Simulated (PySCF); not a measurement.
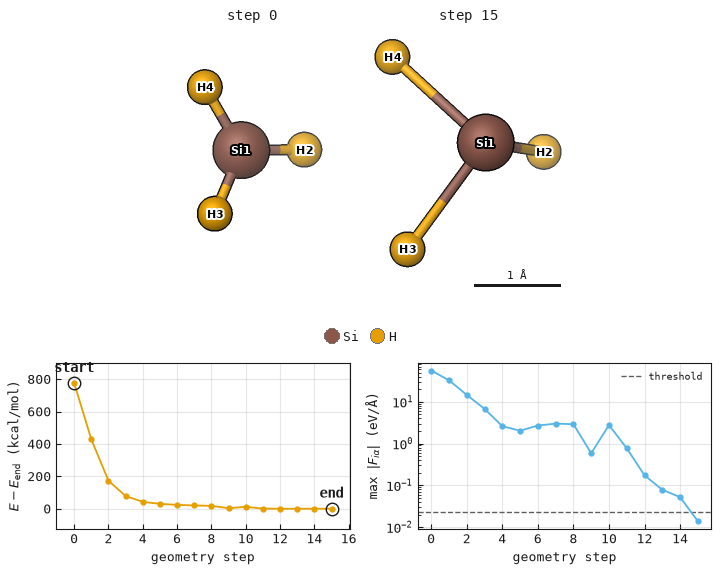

First and last geometry of a relaxation of SiH3 (charge −1), with the history of the run. Style: ball-and-stick. Shown from a free direction.

The start comes from GFN1-xTB.

The calculation used PBE0-D3(BJ)/def2-SVP geometry optimisation, gas phase in PySCF. 

Read the history and describe the run.

Answer. It converged. The energy falls by 775.6 kcal/mol in 15 geometry steps. Largest force component: 56 eV/Å at the start, 0.014 eV/Å at the end. The largest move after the best rigid fit is that of Si1, 0.64 Å. Largest moves by element: Si 0.64 Å, H 0.50 Å. Some distances before and after: Si1–H2 0.858 → 1.560 Å. Bond angles that change, for instance: H2–Si1–H3 120.0° → 92.9°.

Limits of the set-up: the basis has no diffuse functions, which an anion needs.

Run time: the PBE0-D3(BJ)/def2-SVP geometry optimisation behind this (4 atoms in its input) took 4.3 s of wall time on one thread (processor not recorded).
